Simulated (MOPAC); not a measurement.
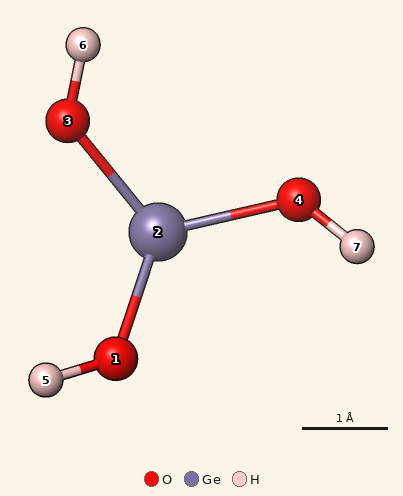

The structure as given in the input (ball-and-stick view, seen on its broad side; atoms are numbered from 1 in the order of the input). Sticks mark near contacts.

## Frequency calculation, with input and output: GeH$_{3}$O$_{3}$ (part 1 of 2)

The run: frequency calculation of GeH$_{3}$O$_{3}$, multiplicity 2, SMILES [OH][Ge]([OH])[OH]. Method and program: PM6-DH2, unrestricted, dispersion DH2 (MOPAC 23.2.5).

The geometry was optimised with PM6-DH2.

## The input (geh3o3.mop)
```
THERMO(200,600,200) FORCE DOUBLET PM6-DH2 AUX(PRECISION=9) THREADS=1
job GeH3O3

O     -1.341656 +1     0.890008 +1    -0.384133 +1
Ge     0.309467 +1     0.333658 +1    -0.179347 +1
O      0.683847 +1     0.075678 +1     1.514982 +1
O      0.611635 +1    -1.114557 +1    -1.122233 +1
H     -1.914933 +1     1.304834 +1     0.222204 +1
H      1.234949 +1    -0.557801 +1     1.918888 +1
H      0.166394 +1    -1.448499 +1    -1.869568 +1
```

Launch command:
```bash
mopac geh3o3.mop
```

## Log
```
MOPAC v23.2.5
PM6-DH2 CALCULATION RESULTS

 *  PM6-DH2    - CORRECT DISPERSION AND HYDROGEN BOND TERMS USING PM6-DH2
 *  DOUBLET    - SPIN STATE DEFINED AS A DOUBLET
 *  FORCE      - FORCE CALCULATION SPECIFIED
 *  THREADS=1  - MULTI-THREADING NOT USED
 *  AUX        - OUTPUT AUXILIARY INFORMATION
 *  THERMO     - THERMODYNAMIC QUANTITIES TO BE CALCULATED
THERMO(200,600,200) FORCE DOUBLET PM6-DH2 AUX(PRECISION=9) THREADS=1
 job GeH3O3

   ATOM   CHEMICAL          X               Y               Z
  NUMBER   SYMBOL      (ANGSTROMS)     (ANGSTROMS)     (ANGSTROMS)

     1       O         -1.34165600  *   0.89000800  *  -0.38413300  *
     2      Ge          0.30946700  *   0.33365800  *  -0.17934700  *
     3       O          0.68384700  *   0.07567800  *   1.51498200  *
     4       O          0.61163500  *  -1.11455700  *  -1.12223300  *
     5       H         -1.91493300  *   1.30483400  *   0.22220400  *
     6       H          1.23494900  *  -0.55780100  *   1.91888800  *
     7       H          0.16639400  *  -1.44849900  *  -1.86956800  *

          CARTESIAN COORDINATES

    NO.       ATOM           X           Y           Z

     1         O         -1.3417      0.8900     -0.3841
     2        Ge          0.3095      0.3337     -0.1793
     3         O          0.6838      0.0757      1.5150
     4         O          0.6116     -1.1146     -1.1222
     5         H         -1.9149      1.3048      0.2222
     6         H          1.2349     -0.5578      1.9189
     7         H          0.1664     -1.4485     -1.8696

           Empirical Formula: H3 O3 Ge  =     7 atoms

      MOLECULAR POINT GROUP   :   C3

 DOUBLET STATE CALCULATION

          UHF CALCULATION, NO. OF ALPHA ELECTRONS =   13
                           NO. OF BETA  ELECTRONS =   12

          *********************************************
          *                                           *
          *                 WARNING                   *
          *                                           *
          *********************************************

          Dispersion parameters missing for Germanium

          *********************************************
          *                                           *
          *              END OF WARNING               *
          *                                           *
          *********************************************

          HEAT OF FORMATION =    -147.371106 KCALS/MOLE

          CARTESIAN COORDINATE DERIVATIVES

   NUMBER  ATOM         X            Y            Z

     1       O     -0.001273     0.003919    -0.001697
     2      Ge      0.001759    -0.006036     0.001303
     3       O      0.002528    -0.004222    -0.000538
     4       O     -0.001900     0.001218     0.005216
     5       H      0.006487     0.003967     0.002249
     6       H     -0.010609     0.002050    -0.001821
     7       H      0.003006    -0.000898    -0.004714

 DIPOLE           X         Y         Z       TOTAL
 POINT-CHG.     0.581    -0.846    -1.602     1.903
 HYBRID        -0.377     0.551     1.043     1.239
 SUM            0.204    -0.295    -0.559     0.664

          GRADIENT NORM =   0.01825

          MOLECULAR WEIGHT =  123.61

          ROTATIONAL CONSTANTS IN CM(-1)

          A =    0.19969508   B =    0.19953968   C =    0.11207074

           PRINCIPAL MOMENTS OF INERTIA IN UNITS OF 10**(-40)*GRAM-CM**2

          A =      140.1775   B =      140.2866   C =      249.7775

          ORIENTATION OF MOLECULE IN FORCE CALCULATION

    NO.       ATOM         X         Y         Z

     1          O      -1.6852   -0.1009   -0.1911
     2         Ge       0.0692   -0.1009   -0.1911
     3          O       0.7011    1.5356   -0.1911
     4          O       0.7028   -1.0244    1.1593
     5          H      -2.2855    0.5621   -0.4525
     6          H       1.4678    1.8836    0.2079
     7          H       0.3024   -1.6927    1.6704

    FIRST DERIVATIVES WILL BE USED IN THE CALCULATION OF SECOND DERIVATIVES

          ESTIMATED TIME TO COMPLETE CALCULATION =        0.00 SECONDS

    FOR POINT-GROUP C3   THERE ARE   3 UNIQUE SYMMETRY FUNCTIONS.

 STEP:   1 TIME =     0.01 SECS, INTEGRAL =      0.01 TIME LEFT: 172799.99
 STEP:   2 TIME =     0.00 SECS, INTEGRAL =      0.01 TIME LEFT: 172799.99
 STEP:   3 TIME =     0.01 SECS, INTEGRAL =      0.02 TIME LEFT: 172799.98
 STEP:   4 TIME =     0.00 SECS, INTEGRAL =      0.02 TIME LEFT: 172799.98
 STEP:   5 TIME =     0.01 SECS, INTEGRAL =      0.02 TIME LEFT: 172799.98
 STEP:   6 TIME =     0.00 SECS, INTEGRAL =      0.02 TIME LEFT: 172799.98
 STEP:   7                       INTEGRAL =      0.02 TIME LEFT: 172799.98
 STEP:   8                       INTEGRAL =      0.02 TIME LEFT: 172799.98
 STEP:   9                       INTEGRAL =      0.02 TIME LEFT: 172799.98
 STEP:  10                       INTEGRAL =      0.02 TIME LEFT: 172799.98
 STEP:  11                       INTEGRAL =      0.02 TIME LEFT: 172799.98
 STEP:  12                       INTEGRAL =      0.02 TIME LEFT: 172799.98
 STEP:  13 TIME =     0.01 SECS, INTEGRAL =      0.03 TIME LEFT: 172799.97
 STEP:  14 TIME =     0.00 SECS, INTEGRAL =      0.03 TIME LEFT: 172799.97
 STEP:  15 TIME =     0.01 SECS, INTEGRAL =      0.04 TIME LEFT: 172799.96
 STEP:  16                       INTEGRAL =      0.04 TIME LEFT: 172799.96
 STEP:  17                       INTEGRAL =      0.04 TIME LEFT: 172799.96
 STEP:  18                       INTEGRAL =      0.04 TIME LEFT: 172799.96
 STEP:  19                       INTEGRAL =      0.04 TIME LEFT: 172799.96
 STEP:  20                       INTEGRAL =      0.04 TIME LEFT: 172799.96
 STEP:  21                       INTEGRAL =      0.04 TIME LEFT: 172799.96

(To convert to Hartree/Bohr^2, multiply by (10^(-21) x N x a0^2)/(4.184 x 627.51) =  0.0642)

           FORCE MATRIX IN MILLIDYNES/ANGSTROM

                  O  1      Ge  2       O  3       O  4       H  5       H  6
 ------------------------------------------------------------------------------
     O    1   5.396658
    Ge    2   3.161302   7.786550
     O    3   0.213378   3.162025   5.396658
     O    4   0.212974   3.160838   0.213378   5.396658
     H    5   2.856870   0.643513   0.083647   0.042277   3.284889
     H    6   0.042492   0.643407   2.856394   0.083881   0.032466   3.284889
     H    7   0.083881   0.643493   0.042492   2.856394   0.031791   0.032466

                  H  7
 ------------------
     H    7   3.284889

          HEAT OF FORMATION =    -147.371106 KCALS/MOLE

          ZERO POINT ENERGY      17.916 KCAL/MOL

           NORMAL COORDINATE ANALYSIS (Total motion = 1 Angstrom)

   Root No.       1         2         3         4         5         6         7         8

                 1 E       1 E       1 A       2 E       2 E       2 A       3 E       3 E

                 130.5     130.5     157.2     296.7     296.7     369.4     556.7     556.7

           1   -0.0402    0.0012   -0.0231    0.0021    0.0005   -0.0036    0.0775    0.0512
           2   -0.0065    0.1302   -0.0455   -0.0230    0.0175   -0.0154    0.0353    0.0156
           3   -0.0461   -0.0715   -0.0930   -0.0167    0.0317   -0.0256   -0.0164   -0.0059
           4   -0.0355    0.0025   -0.0207    0.0002    0.0026   -0.0019   -0.0217   -0.0085
           5   -0.0077   -0.0319    0.0302    0.0026    0.0002    0.0028    0.0050   -0.0205
           6   -0.0088    0.0177    0.0572   -0.0013    0.0008    0.0053   -0.0105    0.0077
           7    0.0857   -0.1010    0.0560    0.0144    0.0077    0.0129   -0.0069    0.0002
           8   -0.0558    0.0032    0.0031   -0.0039   -0.0045   -0.0011   -0.0058    0.0958
           9    0.0750   -0.0069   -0.0901   -0.0160   -0.0390   -0.0272   -0.0013   -0.0211
          10    0.0975    0.0783    0.0508   -0.0257   -0.0084    0.0156    0.0605   -0.0336
          11    0.1041   -0.0066   -0.0797    0.0253   -0.0050   -0.0199   -0.0273    0.0070
          12    0.0008    0.0038   -0.0484    0.0302    0.0030   -0.0163    0.0639   -0.0290
          13   -0.0257    0.1186   -0.0432    0.0053   -0.0003    0.0151   -0.2421   -0.0660
          14   -0.0081    0.2703   -0.0976    0.1400   -0.0942    0.1276   -0.2856   -0.1021
          15   -0.0959   -0.0113   -0.1745    0.3759   -0.2496    0.2723    0.1165    0.0538
          16    0.0564   -0.1209    0.0985   -0.0244   -0.2458   -0.1479    0.0114    0.1616
          17   -0.1483    0.0870    0.0083    0.0120    0.0902    0.0409   -0.0698   -0.3118
          18    0.2222   -0.0568   -0.1791    0.0404    0.3726    0.2591    0.0358    0.1668
          19    0.2526    0.1617    0.1067    0.1486    0.0625   -0.1245   -0.2852    0.2319
          20    0.0472   -0.0761   -0.1469   -0.3167   -0.1349    0.2066   -0.0412    0.0070
          21    0.0336   -0.0226   -0.0944   -0.2826   -0.1163    0.1802   -0.1298    0.1123

   Root No.       9        10        11        12        13        14        15

                 3 A       4 E       4 E       4 A       5 E       5 E       5 A

                 579.2     745.7     745.7     752.4    2398.7    2398.7    2417.6

           1   -0.0921    0.0819    0.0509   -0.0425   -0.0199   -0.0069    0.0140
           2   -0.0175   -0.0310   -0.0114    0.0191    0.0161    0.0059   -0.0111
           3    0.0095    0.0150    0.0045   -0.0073   -0.0063   -0.0026    0.0047
           4    0.0052   -0.0280   -0.0233    0.0040   -0.0005   -0.0009    0.0001
           5   -0.0076    0.0194   -0.0273   -0.0058    0.0008   -0.0006   -0.0002
           6   -0.0143   -0.0204    0.0060   -0.0111   -0.0006   -0.0000   -0.0003
           7    0.0167    0.0024    0.0595    0.0310   -0.0034   -0.0208   -0.0145
           8    0.0923   -0.0086    0.0740    0.0336   -0.0027   -0.0133   -0.0094
           9   -0.0091    0.0021    0.0171    0.0117   -0.0018   -0.0098   -0.0065
          10    0.0496    0.0076    0.0034   -0.0025    0.0066   -0.0050    0.0053
          11   -0.0371   -0.0620    0.0327   -0.0323    0.0158   -0.0123    0.0135
          12    0.0711    0.0697   -0.0307    0.0343   -0.0134    0.0109   -0.0114
          13    0.1141    0.3044    0.1326   -0.2188    0.3526    0.1196   -0.2317
          14    0.1770    0.2082    0.0767   -0.1537   -0.2934   -0.1016    0.1976
          15   -0.1005   -0.1049   -0.0478    0.0888    0.1155    0.0413   -0.0795
          16    0.1294   -0.0126   -0.0787   -0.0704    0.0690    0.3712    0.2489
          17   -0.1725    0.0339    0.3609    0.2619    0.0462    0.2335    0.1521
          18    0.0892   -0.0220   -0.1074   -0.0766    0.0337    0.1769    0.1182
          19   -0.2063    0.2647   -0.1818    0.2223   -0.1199    0.0954   -0.1007
          20   -0.0589   -0.0295    0.0175   -0.0105   -0.2772    0.2234   -0.2280
          21   -0.0919    0.2161   -0.1309    0.1729    0.2362   -0.1935    0.1922

           MASS-WEIGHTED COORDINATE ANALYSIS (NORMAL COORDINATES)

   Root No.       1         2         3         4         5         6         7         8

                 1 E       1 E       1 A       2 E       2 E       2 A       3 E       3 E

                 130.5     130.5     157.2     296.7     296.7     369.4     556.7     556.7
```

Cost: the MOPAC run behind this (7 atoms in its input) took 0.06 s of wall time on one thread of Arm Neoverse V1. The host was shared, so the time is rough.
